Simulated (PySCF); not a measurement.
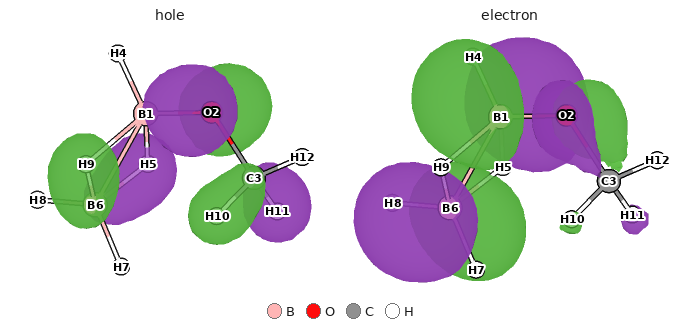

*Diborane mono OMe (CH₈B₂O). Leading natural transition orbital pair of S₃ (TDA singlet states); the surfaces enclose about 78 % of each orbital's density.*

Level of theory: ωB97X/def2-SVP (PySCF), at a geometry from GFN2-xTB. No frequency check shows the geometry to be a minimum. Without diffuse functions Rydberg states are missing, so the states' numbers hold for this basis only.

Q: Where does the state lie, and where do hole and electron sit?

A: 8.52 eV (146 nm), f = 0.235 (bright); the leading pair carries 94 %; hole on O2 (49 %), B6 (10 %) and C3 (9 %), electron on B1 (33 %), B6 (24 %) and O2 (10 %); their centroids lie 1.2 Å apart. In canonical orbitals it is mainly HOMO → LUMO (92 %). The HOMO–LUMO gap is 13.48 eV.

Cost: the PySCF run behind this (12 atoms in its input) needed 4.5 min of wall time on one thread of AMD EPYC (Zen 3). The host was shared with other jobs.
